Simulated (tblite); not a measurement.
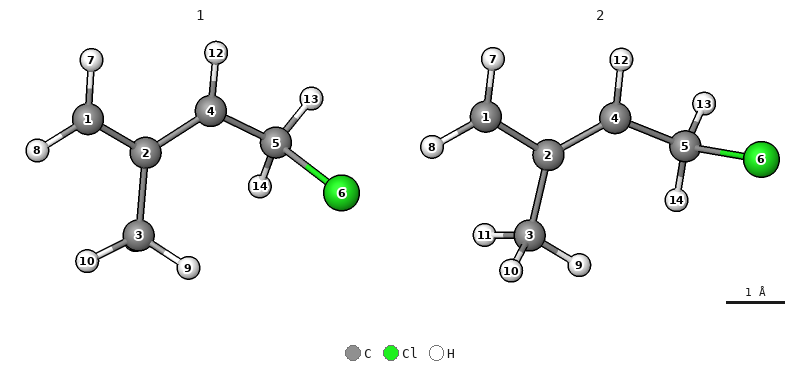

Two geometries of C₅H₈Cl (multiplicity 2), drawn at one scale. One is the start of a relaxation, the other its converged end. A ball-and-stick model, seen from a free direction.

All numbers below come from GFN2-xTB geometry optimisation, gas phase (tblite 0.8.0). 

Q: Which of the two is the end point?

A: Structure 1 is the relaxed one. After 97 geometry steps the energy has fallen by 28.0 kJ/mol. The atom that moves furthest after the best rigid fit is H11 (0.92 Å). By element the largest moves are H 0.92 Å, Cl 0.69 Å, C 0.23 Å. Near-neighbour distances that change, for instance: C1–C2 1.463 → 1.368 Å, C5–Cl6 1.773 → 1.847 Å, C2–C4 1.341 → 1.394 Å, C4–C5 1.488 → 1.461 Å. Among the angles between lasting bonds that change: C3–C2–C4 126.4° → 119.6°, C1–C2–C3 113.9° → 119.8°, Cl6–C5–H14 108.5° → 104.1°. Among other motions, groups turn about C2–C3 by about 50°, C4–C5 by about 25°. The run took 0.39 s on 1 thread of Arm Neoverse V2 (shared host).
